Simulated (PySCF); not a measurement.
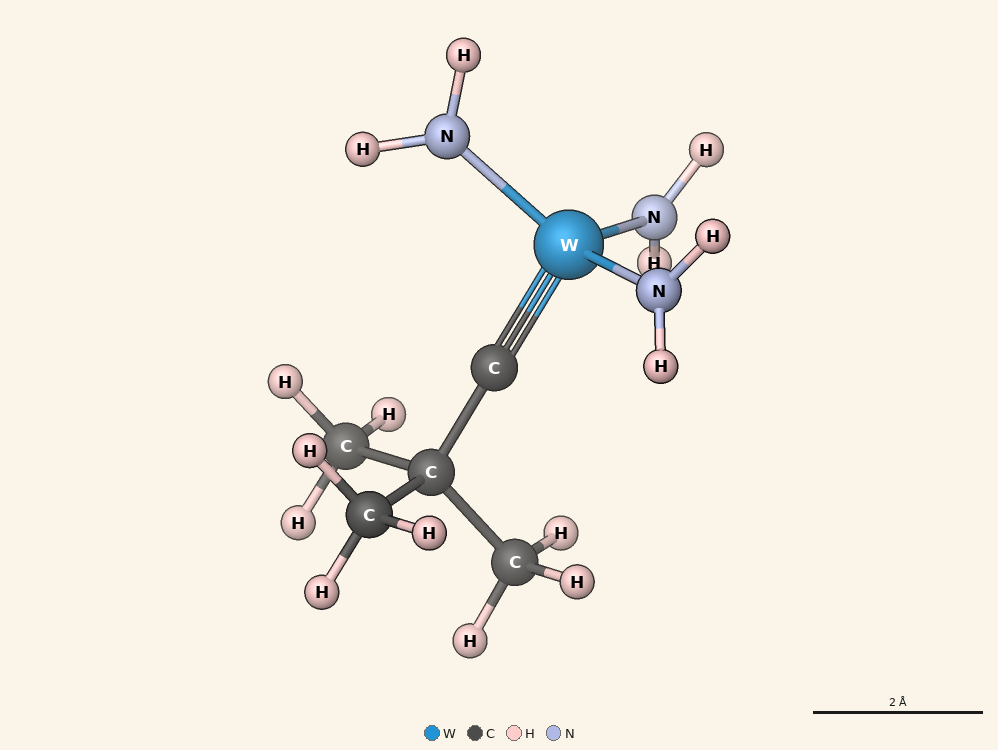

Atoms fade into the background with distance from the viewer. Charge 0, singlet. Computed geometry: PBE0-D3(BJ)/def2-SVP optimisation. No frequency run is at hand to confirm it as a minimum. Masses are those of the most abundant isotopes; constants are for the rigid equilibrium geometry.

### Classify the rotor and give the rotational constants (cm⁻¹).

A prolate symmetric top (C3): A = 0.0556, B = C = 0.0204 cm⁻¹.

The PBE0-D3(BJ)/def2-SVP geometry optimisation behind this (24 atoms in its input) took 11 min on one thread of Intel Xeon at 2.5 GHz, with a peak memory of 1.2 GiB. The host was shared with other jobs, which can slow a run.
